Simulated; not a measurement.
# PN: crystal structure

PN (space group P4/nmm, No. 129); a = 3.388 Å and c = 3.778 Å. This is the relaxed structure, by PBEsol.

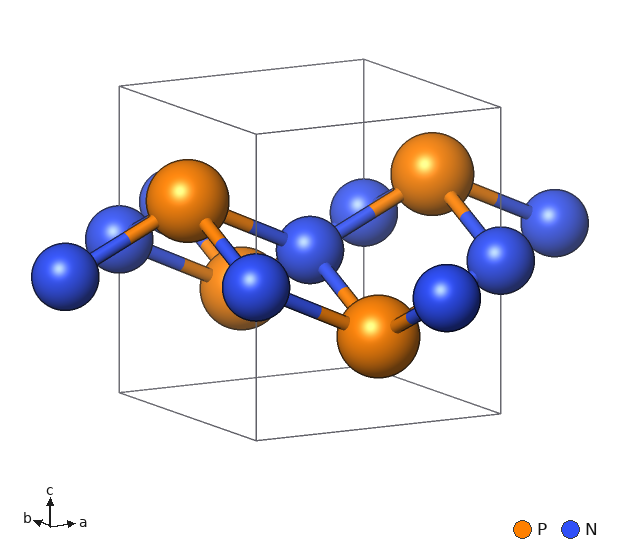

Thin lines mark the conventional cell. Atoms beyond the cell are drawn where they complete the neighbours of those inside.

## Exercises

1. How many N atoms surround each P, and how far away?
2. And seen from N: to which atoms is it bound?
3. Which formula do these two numbers give?

## Answers

1. Four N, 1.86 Å away.
2. To four P.
3. Each P has 4 bonds to N and each N has 4 to P, so there is 4/4 = 1 N for each P: PN.

The structure was constructed for the calculation and doesn't come from an experiment.

Cost of the run (cell relaxation, PBEsol, PN, 4 atoms, k-mesh 12×12×12, cutoff 420 eV): 29 s of wall time on 4 threads of Arm Neoverse V1, shared host.
